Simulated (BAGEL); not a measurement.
# doublet AlSiH4Cl+: levels of theory compared

We compute a comparison of 4 runs (UHF/STO-3G, ROHF/6-31G*, ROHF/aug-cc-pVDZ, UHF/aug-cc-pVDZ) of doublet AlSiH4Cl+. 

Program for the calculation: BAGEL 1.2.2.

1 further run of the same task is left out (set aside as unsound or not needed).

## (1) The molecule

AlSiH4Cl+ has 7 atoms, charge +1, and is taken as a doublet. SMILES of the parent species: `[SiH3][AlH][Cl]`. The shape is that of a PBE0-D4/def2-TZVP optimisation. That shape belongs to the parent species and isn't relaxed for this state.

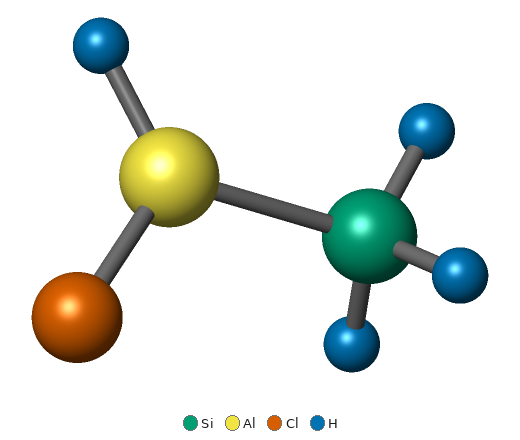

The structure, seen from a chosen angle (silicon teal, aluminium yellow, chlorine orange, hydrogen blue).

## (2) A single-point energy at UHF/STO-3G (density fitting with qzvpp-jkfit) (run 1)

The input, hf.json:

```json
{ "bagel" : [

{
  "title" : "molecule",
  "basis" : "sto-3g",
  "df_basis" : "qzvpp-jkfit",
  "angstrom" : "true",
  "geometry" : [
    { "atom" : "Si", "xyz" : [   -0.861200,    0.582500,   -0.311200 ] },
    { "atom" : "Al", "xyz" : [    1.094800,   -0.612400,    0.543100 ] },
    { "atom" : "Cl", "xyz" : [    1.783400,   -2.223100,   -0.622900 ] },
    { "atom" : "H", "xyz" : [   -2.012700,   -0.351800,   -0.455300 ] },
    { "atom" : "H", "xyz" : [   -0.567600,    1.154700,   -1.655100 ] },
    { "atom" : "H", "xyz" : [   -1.276600,    1.696100,    0.586300 ] },
    { "atom" : "H", "xyz" : [    1.901100,   -0.314000,    1.869500 ] }
  ]
},
{ "title" : "uhf", "charge" : 1, "nopen" : 1 },
{ "title" : "print", "file" : "orbitals.molden", "orbitals" : "true" }

]}
```

The run is started by

```
$ BAGEL_NUM_THREADS=1 BAGEL hf.json > hf.out
```

The program printed:

```text
* using 1 threads per process

  ===============================================================
  ===============================================================

  *** Geometry ***

  { "atom" : "Si", "xyz" : [     -1.627432,      1.100765,     -0.588083 ] },
  { "atom" : "Al", "xyz" : [      2.068872,     -1.157268,      1.026310 ] },
  { "atom" : "Cl", "xyz" : [      3.370138,     -4.201050,     -1.177110 ] },
  { "atom" : "H", "xyz" : [     -3.803452,     -0.664806,     -0.860392 ] },
  { "atom" : "H", "xyz" : [     -1.072609,      2.182067,     -3.127686 ] },
  { "atom" : "H", "xyz" : [     -2.412424,      3.205164,      1.107946 ] },
  { "atom" : "H", "xyz" : [      3.592558,     -0.593374,      3.532843 ] },

  Number of auxiliary basis functions:      456

  Since a DF basis is specified, we compute 2- and 3-index integrals:
    o Being stored without compression. Storage requirement is 0.004 GB

  Number of basis functions:       31
  Number of electrons      :       48

    * METHOD: MOLECULE                             0.10

  *** Open-shell HF ***

  === Nuclear Repulsion ===
   164.9899178917

      * DIIS with orbital gradients will be used.

  === UHF iteration (sto-3g) ===
      0       -981.23150466          0.02752200           0.03
      1       -981.33198920          0.00578386           0.02
      2       -981.33657258          0.00138420           0.02
      3       -981.33703172          0.00047419           0.02
      4       -981.33717341          0.00015311           0.02
      5       -981.33719653          0.00005593           0.02
      6       -981.33719974          0.00002727           0.02
      7       -981.33720094          0.00001219           0.03
      8       -981.33720129          0.00000851           0.03
      9       -981.33720154          0.00000495           0.03
     10       -981.33720162          0.00000253           0.03
     11       -981.33720165          0.00000114           0.02
     12       -981.33720165          0.00000051           0.02
     13       -981.33720165          0.00000021           0.02
     14       -981.33720165          0.00000010           0.02
     15       -981.33720165          0.00000004           0.02
     16       -981.33720165          0.00000002           0.03
     17       -981.33720165          0.00000001           0.02
    * SCF iteration converged.

    * S^2 (UHF) is 0.7709

    * Permanent dipole moment:
           (    1.029040,    -1.920263,    -1.143131) a.u.

    * METHOD: UHF                                  0.51

    * METHOD: PRINT                                0.00

  ===============================================================
```

Run time: 0.97 s. Hardware: 1 thread of Intel Xeon 6975P-C (Granite Rapids), shared host; peak memory 0.081 GiB.

## (3) The energy at ROHF/6-31G(d) (density fitting with qzvpp-jkfit, spherical functions) (run 2)

The input, hf.json:

```json
{ "bagel": [

{
  "title": "molecule",
  "basis": "6-31gs.json",
  "df_basis": "qzvpp-jkfit",
  "angstrom": true,
  "geometry": [
    { "atom": "Si", "xyz": [   -0.861200,    0.582500,   -0.311200 ] },
    { "atom": "Al", "xyz": [    1.094800,   -0.612400,    0.543100 ] },
    { "atom": "Cl", "xyz": [    1.783400,   -2.223100,   -0.622900 ] },
    { "atom": "H", "xyz": [   -2.012700,   -0.351800,   -0.455300 ] },
    { "atom": "H", "xyz": [   -0.567600,    1.154700,   -1.655100 ] },
    { "atom": "H", "xyz": [   -1.276600,    1.696100,    0.586300 ] },
    { "atom": "H", "xyz": [    1.901100,   -0.314000,    1.869500 ] }
  ]
},
{
  "title": "rohf",
  "charge": 1,
  "nopen": 1
},
{
  "title": "print",
  "file": "orbitals.molden",
  "orbitals": true
}

]}
```

The basis set 6-31G* is read from a file made from the Basis Set Exchange's data (not shown).

The run is started by

```
$ BAGEL_NUM_THREADS=1 BAGEL hf.json > hf.out
```

The program printed:

```text
* using 1 threads per process

  ===============================================================
  ===============================================================

  *** Geometry ***

  { "atom" : "Si", "xyz" : [     -1.627432,      1.100765,     -0.588083 ] },
  { "atom" : "Al", "xyz" : [      2.068872,     -1.157268,      1.026310 ] },
  { "atom" : "Cl", "xyz" : [      3.370138,     -4.201050,     -1.177110 ] },
  { "atom" : "H", "xyz" : [     -3.803452,     -0.664806,     -0.860392 ] },
  { "atom" : "H", "xyz" : [     -1.072609,      2.182067,     -3.127686 ] },
  { "atom" : "H", "xyz" : [     -2.412424,      3.205164,      1.107946 ] },
  { "atom" : "H", "xyz" : [      3.592558,     -0.593374,      3.532843 ] },

  Number of auxiliary basis functions:      456

  Since a DF basis is specified, we compute 2- and 3-index integrals:
    o Being stored without compression. Storage requirement is 0.014 GB

  Number of basis functions:       62
  Number of electrons      :       48

    * METHOD: MOLECULE                             0.14

  *** Open-shell HF ***

  === Nuclear Repulsion ===
   164.9899178917

      * DIIS with orbital gradients will be used.

  === ROHF iteration (6-31gs.json) ===
      0       -992.22879009          0.02235465           0.07
      1       -992.31648891          0.00954854           0.06
      2       -992.32977016          0.00414154           0.06
      3       -992.33320467          0.00167404           0.06
      4       -992.33438918          0.00081096           0.06
      5       -992.33490850          0.00023715           0.06
      6       -992.33508787          0.00005443           0.06
      7       -992.33513635          0.00001917           0.06
      8       -992.33513695          0.00000538           0.06
      9       -992.33513731          0.00000193           0.06
     10       -992.33513807          0.00000099           0.06
     11       -992.33513804          0.00000051           0.06
     12       -992.33513812          0.00000016           0.06
     13       -992.33513809          0.00000004           0.06
     14       -992.33513807          0.00000002           0.06
     15       -992.33513807          0.00000001           0.06
    * SCF iteration converged.

    * S^2 (ROHF) is 0.7500

    * Permanent dipole moment:
           (    1.163518,    -1.735266,    -0.754927) a.u.

    * METHOD: ROHF                                 1.07

    * METHOD: PRINT                                0.00

  ===============================================================
```

Wall time 1.6 s (1 thread of Intel Xeon 6975P-C (Granite Rapids), shared host); peak memory 0.087 GiB.

Run 3 isn't shown in full; the table further down has it.

## (4) The energy at UHF/aug-cc-pVDZ (density fitting with qzvpp-jkfit) (run 4)

The input, input.json:

```json
{ "bagel" : [

{
  "title" : "molecule",
  "basis" : "aug-cc-pvdz.json",
  "df_basis" : "qzvpp-jkfit",
  "angstrom" : true,
  "geometry" : [
    { "atom" : "Si", "xyz" : [      -0.861200,       0.582500,      -0.311200 ] },
    { "atom" : "Al", "xyz" : [       1.094800,      -0.612400,       0.543100 ] },
    { "atom" : "Cl", "xyz" : [       1.783400,      -2.223100,      -0.622900 ] },
    { "atom" : "H", "xyz" : [      -2.012700,      -0.351800,      -0.455300 ] },
    { "atom" : "H", "xyz" : [      -0.567600,       1.154700,      -1.655100 ] },
    { "atom" : "H", "xyz" : [      -1.276600,       1.696100,       0.586300 ] },
    { "atom" : "H", "xyz" : [       1.901100,      -0.314000,       1.869500 ] }
  ]
},

{
  "title" : "uhf",
  "charge" : 1,
  "nopen" : 1
},

{
  "title" : "print",
  "file" : "orbitals.molden",
  "orbitals" : true
}

]}
```

The basis set aug-cc-pVDZ is read from a file made from the Basis Set Exchange's data (not shown).

The run is started by

```
$ BAGEL_NUM_THREADS=1 BAGEL input.json > input.out
```

The program printed:

```text
* using 1 threads per process

  ===============================================================
  ===============================================================

  *** Geometry ***

  { "atom" : "Si", "xyz" : [     -1.627432,      1.100765,     -0.588083 ] },
  { "atom" : "Al", "xyz" : [      2.068872,     -1.157268,      1.026310 ] },
  { "atom" : "Cl", "xyz" : [      3.370138,     -4.201050,     -1.177110 ] },
  { "atom" : "H", "xyz" : [     -3.803452,     -0.664806,     -0.860392 ] },
  { "atom" : "H", "xyz" : [     -1.072609,      2.182067,     -3.127686 ] },
  { "atom" : "H", "xyz" : [     -2.412424,      3.205164,      1.107946 ] },
  { "atom" : "H", "xyz" : [      3.592558,     -0.593374,      3.532843 ] },

  Number of auxiliary basis functions:      456

  Since a DF basis is specified, we compute 2- and 3-index integrals:
    o Being stored without compression. Storage requirement is 0.050 GB

  Number of basis functions:      117
  Number of electrons      :       48

    * METHOD: MOLECULE                             0.18

  *** Open-shell HF ***

  === Nuclear Repulsion ===
   164.9899178917

      * DIIS with orbital gradients will be used.

  === UHF iteration (aug-cc-pvdz.json) ===
      0       -992.24525395          0.02098990           0.15
      1       -992.37166428          0.00895342           0.15
      2       -992.39488980          0.00364816           0.15
      3       -992.40013189          0.00105974           0.15
      4       -992.40083409          0.00030051           0.16
      5       -992.40092172          0.00015829           0.15
      6       -992.40096436          0.00005712           0.15
      7       -992.40097340          0.00003140           0.15
      8       -992.40097952          0.00001613           0.15
      9       -992.40098154          0.00001092           0.17
     10       -992.40098241          0.00000632           0.15
     11       -992.40098258          0.00000304           0.15
     12       -992.40098262          0.00000129           0.14
     13       -992.40098263          0.00000057           0.15
     14       -992.40098263          0.00000028           0.14
     15       -992.40098263          0.00000019           0.15
     16       -992.40098263          0.00000015           0.15
     17       -992.40098263          0.00000011           0.15
     18       -992.40098263          0.00000006           0.15
     19       -992.40098263          0.00000003           0.14
     20       -992.40098263          0.00000002           0.16
     21       -992.40098263          0.00000001           0.15
     22       -992.40098263          0.00000001           0.15
    * SCF iteration converged.

    * S^2 (UHF) is 0.7757

    * Permanent dipole moment:
           (    1.060797,    -1.629705,    -0.747091) a.u.

    * METHOD: UHF                                  3.62

    * METHOD: PRINT                                0.01

  ===============================================================
```

It took 4.2 s on 1 thread of Intel Xeon 6975P-C (Granite Rapids), shared host; peak memory 0.15 GiB.

## (5) All runs side by side

```csv
run,level,energy (Eh),⟨S²⟩,wall time
1,UHF/STO-3G (density fitting with qzvpp-jkfit),-981.337202,0.771,0.97 s
2,"ROHF/6-31G* (density fitting with qzvpp-jkfit, spherical functions)",-992.335138,0.750,1.6 s
3,ROHF/aug-cc-pVDZ (density fitting with qzvpp-jkfit),-992.397476,0.750,3.3 s
4,UHF/aug-cc-pVDZ (density fitting with qzvpp-jkfit),-992.400983,0.776,4.2 s
```

## (6) Outcome

```
           quantity          value
run 4: total energy  -992.40098 Eh
        run 4: ⟨S²⟩          0.776
```

**Reading.** In run 1 the basis is minimal, so the values are rough. All runs together took 10 s, the longest 4.2 s.
